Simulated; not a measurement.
## C2H8N2Si: nudged elastic band (part 2 of 2)

C2H8N2Si, SMILES N=CC(N)[SiH3]; RKS CAM-B3LYP/def2-SVP. It belongs to a series of runs on one base structure; here: band between the two ends.

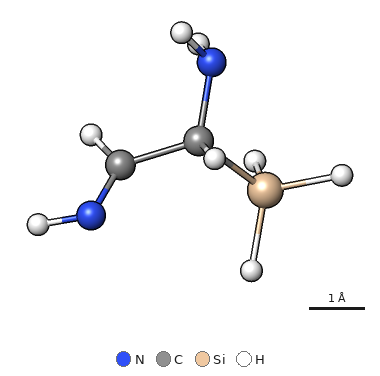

The input geometry (ball-and-stick view, seen at a tilt).

The last band as extended XYZ, continued
```
13
Properties=species:S:1:pos:R:3:forces:R:3 image=4 energy=-13052.03035
N    -2.2303    0.3126   -0.0768    0.0045  -0.0146  -0.0315
C    -1.0995    0.8616   -0.2194   -0.0008   0.0090   0.0204
C     0.1493    0.3013    0.4160   -0.0020  -0.0145   0.0031
N     1.3149    1.1299    0.1086    0.0077   0.0136  -0.0003
Si    0.4095   -1.5371   -0.0324   -0.0024   0.0034   0.0095
H    -2.9577    0.8437   -0.5622    0.0012  -0.0103  -0.0169
H    -0.9185    1.7845   -0.8037   -0.0025   0.0243   0.0177
H    -0.0250    0.3285    1.5049   -0.0021   0.0099   0.0000
H     1.9635    1.1820    0.8879    0.0173  -0.0351   0.0035
H     1.8363    0.7939   -0.6988   -0.0192   0.0128  -0.0229
H     0.7752   -1.5928   -1.4789   -0.0089   0.0005   0.0028
H    -0.7717   -2.3990    0.2200    0.0026  -0.0035   0.0136
H     1.5745   -2.0438    0.7496    0.0045   0.0045   0.0012
13
Properties=species:S:1:pos:R:3:forces:R:3 image=5 energy=-13052.09018
N    -2.1278    0.1934   -0.3789    0.0130  -0.0114  -0.0370
C    -1.0946    0.8902   -0.1623    0.0053   0.0037   0.0050
C     0.1484    0.3007    0.4500    0.0011   0.0053   0.0039
N     1.3106    1.1393    0.1545    0.0014  -0.0012   0.0007
Si    0.3889   -1.5347   -0.0253   -0.0060  -0.0042   0.0039
H    -2.8866    0.7651   -0.7586    0.0100  -0.0108  -0.0299
H    -1.0082    1.9701   -0.3908   -0.0121   0.0242   0.0494
H    -0.0153    0.3375    1.5422    0.0018   0.0067   0.0035
H     2.0511    1.0078    0.8382    0.0122  -0.0224  -0.0104
H     1.7074    0.9291   -0.7601   -0.0164   0.0137  -0.0111
H     0.6533   -1.5847   -1.4923   -0.0196  -0.0049   0.0035
H    -0.7296   -2.4442    0.3250    0.0038  -0.0042   0.0227
H     1.6230   -2.0043    0.6730    0.0054   0.0056  -0.0042
13
Properties=species:S:1:pos:R:3:forces:R:3 image=6 energy=-13052.13015
N    -1.9596    0.1754   -0.6518    0.0006  -0.0003   0.0000
C    -1.0848    0.9024   -0.0977   -0.0051   0.0017  -0.0032
C     0.1639    0.3044    0.4855    0.0035   0.0006   0.0042
N     1.3112    1.1528    0.1568   -0.0012  -0.0024  -0.0006
Si    0.3519   -1.5355   -0.0018    0.0002   0.0013   0.0017
H    -2.7574    0.7262   -0.9798   -0.0010   0.0003  -0.0005
H    -1.1548    2.0037   -0.0096    0.0025  -0.0017   0.0014
H     0.0357    0.3477    1.5836    0.0008  -0.0013  -0.0012
H     2.1224    0.9135    0.7220   -0.0003   0.0006   0.0007
H     1.5851    1.0381   -0.8182    0.0005   0.0011  -0.0014
H     0.4766   -1.6499   -1.4801    0.0001  -0.0006  -0.0005
H    -0.7184   -2.4285    0.5124    0.0002   0.0003  -0.0004
H     1.6486   -1.9849    0.5934   -0.0009   0.0004  -0.0002
```

The run was set up as follows.

Input
```yaml
crystal:
  periodic: [false, false, false]
  atoms:
    - { symbol: "N", position_ang: [-2.166113, 0.769101, 0.315126] }
    - { symbol: C, position_ang: [-1.015397, 0.773369, -0.211921] }
    - { symbol: C, position_ang: [0.185684, 0.165967, 0.458049] }
    - { symbol: "N", position_ang: [1.434997, 0.892931, 0.270738] }
    - { symbol: Si, position_ang: [0.486478, -1.639623, -0.073856] }
    - { symbol: H, position_ang: [-2.853388, 1.20807, -0.304091] }
    - { symbol: H, position_ang: [-0.805904, 1.21308, -1.210476] }
    - { symbol: H, position_ang: [-0.046408, 0.107821, 1.534862] }
    - { symbol: H, position_ang: [1.375645, 1.844185, 0.629904] }
    - { symbol: H, position_ang: [1.692597, 0.954094, -0.71296] }
    - { symbol: H, position_ang: [1.002321, -1.64076, -1.47484] }
    - { symbol: H, position_ang: [-0.7738, -2.428455, -0.023339] }
    - { symbol: H, position_ang: [1.503789, -2.254581, 0.817504] }
basis:
  gaussian: { orbitals: def2-SVP }
hamiltonian:
  xc: cam_b3lyp
neb:
  order_check: false
  images: 5
  f_tol: 0.05
  max_iterations: 60
  final_atoms:
    - { symbol: "N", position_ang: [-1.9595571, 0.17539867, -0.65180392] }
    - { symbol: C, position_ang: [-1.08483691, 0.90240381, -0.0977349] }
    - { symbol: C, position_ang: [0.16394277, 0.30435893, 0.48553397] }
    - { symbol: "N", position_ang: [1.31124902, 1.15282787, 0.15679017] }
    - { symbol: Si, position_ang: [0.35190372, -1.53554671, -0.00182319] }
    - { symbol: H, position_ang: [-2.75742463, 0.7261813, -0.97976317] }
    - { symbol: H, position_ang: [-1.15478678, 2.00366373, -0.00961543] }
    - { symbol: H, position_ang: [0.03567433, 0.3477249, 1.58357713] }
    - { symbol: H, position_ang: [2.12239222, 0.91345226, 0.72202796] }
    - { symbol: H, position_ang: [1.5850818, 1.03807093, -0.81823465] }
    - { symbol: H, position_ang: [0.47662688, -1.64994284, -1.48010787] }
    - { symbol: H, position_ang: [-0.71836282, -2.42852326, 0.51241195] }
    - { symbol: H, position_ang: [1.6485985, -1.98487061, 0.59344195] }
  initial_path:
    images:
      - { positions_ang: [[-2.166113, 0.769101, 0.315126], [-1.015397, 0.773369, -0.211921], [0.185684, 0.165967, 0.458049], [1.434997, 0.892931, 0.270738], [0.486478, -1.639623, -0.073856], [-2.853388, 1.20807, -0.304091], [-0.805904, 1.21308, -1.210476], [-0.046408, 0.107821, 1.534862], [1.375645, 1.844185, 0.629904], [1.692597, 0.954094, -0.71296], [1.002321, -1.64076, -1.47484], [-0.7738, -2.428455, -0.023339], [1.503789, -2.254581, 0.817504]] }
      - { positions_ang: [[-2.06609419, 0.98702483, 0.31017758], [-1.05399335, 0.719465, -0.23571538], [0.14620942, 0.13781378, 0.44560485], [1.37721414, 0.95629721, 0.25898559], [0.52676906, -1.64067673, -0.09269665], [-2.79209797, 1.38953062, -0.3221351], [-0.96134447, 0.91572594, -1.25024968], [-0.06014724, 0.09453444, 1.52210084], [1.3457394, 1.78169351, 0.80020506], [1.68556899, 0.94639527, -0.68948613], [0.98089284, -1.63257999, -1.49688004], [-0.68479714, -2.47713112, 0.00817475], [1.57658151, -2.21289376, 0.75661432]] }
      - { positions_ang: [[-1.96607537, 1.20494867, 0.30522915], [-1.0925897, 0.665561, -0.25950976], [0.10673485, 0.10966056, 0.43316071], [1.31943127, 1.01966343, 0.24723318], [0.56706012, -1.64173046, -0.11153731], [-2.73080795, 1.57099123, -0.3401792], [-1.11678493, 0.61837188, -1.29002336], [-0.07388649, 0.08124789, 1.50933968], [1.3158338, 1.71920202, 0.97050612], [1.67854098, 0.93869654, -0.66601227], [0.95946468, -1.62439999, -1.51892008], [-0.59579428, -2.52580723, 0.0396885], [1.64937402, -2.17120653, 0.69572463]] }
      - { positions_ang: [[-1.86605656, 1.4228725, 0.30028073], [-1.13118605, 0.61165701, -0.28330413], [0.06726027, 0.08150734, 0.42071656], [1.26164841, 1.08302964, 0.23548078], [0.60735118, -1.64278419, -0.13037796], [-2.66951792, 1.75245185, -0.35822329], [-1.2722254, 0.32101781, -1.32979704], [-0.08762573, 0.06796133, 1.49657852], [1.28592819, 1.65671052, 1.14080717], [1.67151297, 0.93099782, -0.6425384], [0.93803652, -1.61621998, -1.54096012], [-0.50679141, -2.57448335, 0.07120224], [1.72216653, -2.12951929, 0.63483495]] }
      - { positions_ang: [[-1.89722341, 1.00704789, -0.01708082], [-1.11573634, 0.70857261, -0.22144772], [0.09948777, 0.1557912, 0.44232237], [1.27818195, 1.10629572, 0.20925057], [0.52220202, -1.60703837, -0.08752637], [-2.69882016, 1.41036167, -0.56540325], [-1.23307919, 0.88189979, -0.8897365], [-0.04652571, 0.16121586, 1.52557805], [1.56474953, 1.40895777, 1.0012141], [1.64270258, 0.96668886, -0.70110382], [0.78423331, -1.62746093, -1.52067604], [-0.57731521, -2.52582999, 0.21827215], [1.69764386, -2.08130307, 0.62103728]] }
      - { positions_ang: [[-1.92839026, 0.59122328, -0.33444237], [-1.10028662, 0.80548821, -0.15959131], [0.13171527, 0.23007507, 0.46392817], [1.29471549, 1.12956179, 0.18302037], [0.43705287, -1.57129254, -0.04467478], [-2.72812239, 1.06827148, -0.77258321], [-1.19393298, 1.44278176, -0.44967597], [-0.00542569, 0.25447038, 1.55457759], [1.84357087, 1.16120501, 0.86162103], [1.61389219, 1.00237989, -0.75966923], [0.63043009, -1.63870189, -1.50039195], [-0.64783902, -2.47717662, 0.36534205], [1.67312118, -2.03308684, 0.60723961]] }
      - { positions_ang: [[-1.9595571, 0.17539867, -0.65180392], [-1.08483691, 0.90240381, -0.0977349], [0.16394277, 0.30435893, 0.48553397], [1.31124902, 1.15282787, 0.15679017], [0.35190372, -1.53554671, -0.00182319], [-2.75742463, 0.7261813, -0.97976317], [-1.15478678, 2.00366373, -0.00961543], [0.03567433, 0.3477249, 1.58357713], [2.12239222, 0.91345226, 0.72202796], [1.5850818, 1.03807093, -0.81823465], [0.47662688, -1.64994284, -1.48010787], [-0.71836282, -2.42852326, 0.51241195], [1.6485985, -1.98487061, 0.59344195]] }
```

Launched with:
```bash
dft run input.yaml --threads 2 --pin off --max-ram 3072MiB --backend cpu --events-out ev --progress --plain --runs-dir out
```

Summary

| quantity | value |
| --- | --- |
| outcome | converged |
| highest image above the start | 0.144 eV |
| highest image above the end | 0.207 eV |
| hardware | 2 threads of Arm Neoverse V2, 24 GiB of memory available, shared host |
| wall time | 6.1 min (CPU time 12 min) |
| peak memory | 0.32 GiB |

Remarks

Whether the highest image is a saddle point, and of what order, was not checked.
